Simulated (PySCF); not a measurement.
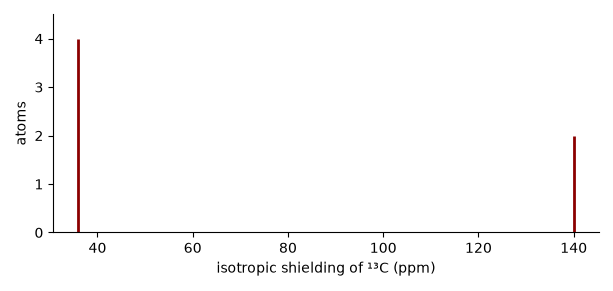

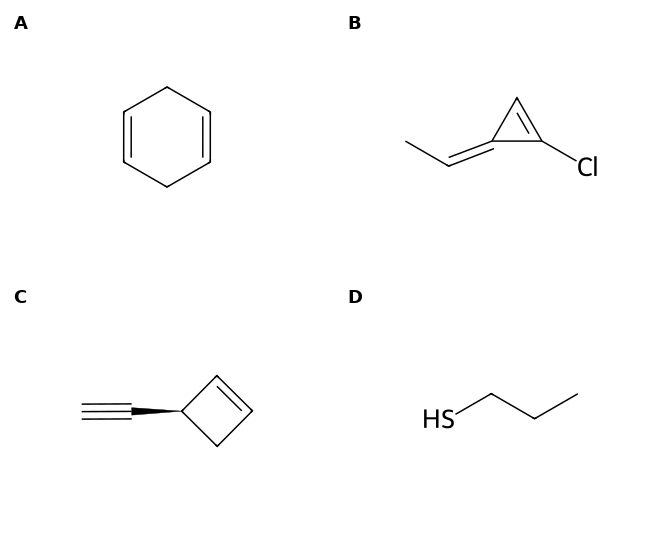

The sticks are computed shieldings of one of the molecules, for one fixed geometry (PBE0-D3(BJ)/def2-SVP) with near-equal lines merged to their mean. Low shielding means a high chemical shift. Method: GIAO WP04/pcSseg-2 NMR shielding, non-relativistic, gas phase (PySCF 2.14.0).

Match the spectrum to a structure.

A, `C1=CCC=CC1`. Its 6 C atoms give lines at 35.9 (4 atoms), 140.0 (2 atoms) ppm.

Timing: 4 timed runs behind this (WP04/pcSseg-2 NMR shielding; inputs of 11 to 14 atoms) needed 26 to 40 s of wall time each, on one thread (processor not recorded).
